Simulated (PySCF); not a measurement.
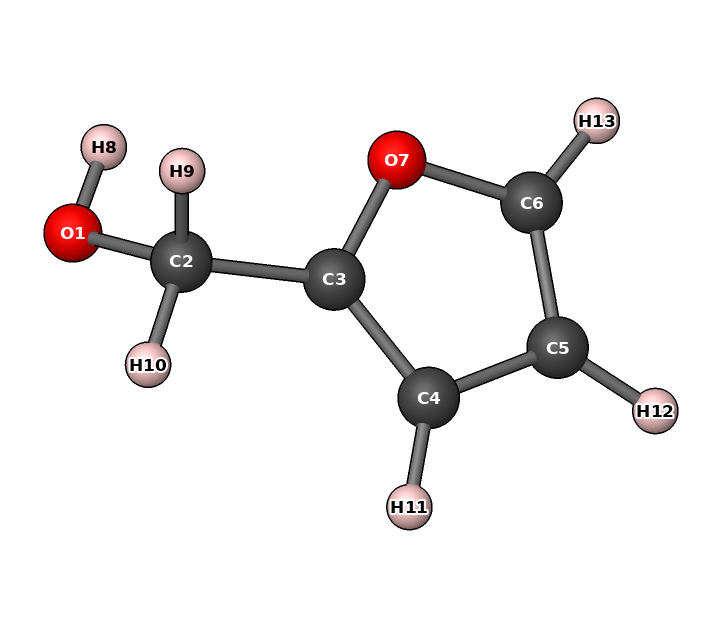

The questions are on isotropic NMR shieldings of the H atoms. Computed geometry: GFN2-xTB optimisation. No frequency run is at hand to confirm it as a minimum. Properties computed with GIAO PBE0/pcSseg-1 NMR shielding, non-relativistic, gas phase (PySCF 2.14.0).

List the isotropic NMR shieldings of the H atoms.

```json
{"atom": "H8", "σ (ppm)": "30.92"}
{"atom": "H9", "σ (ppm)": "26.54"}
{"atom": "H10", "σ (ppm)": "27.07"}
{"atom": "H11", "σ (ppm)": "25.19"}
{"atom": "H12", "σ (ppm)": "25.10"}
{"atom": "H13", "σ (ppm)": "24.20"}
```

Cost: the PBE0/pcSseg-1 NMR shielding run behind this (13 atoms in its input) took 11 s on one thread (processor not recorded).
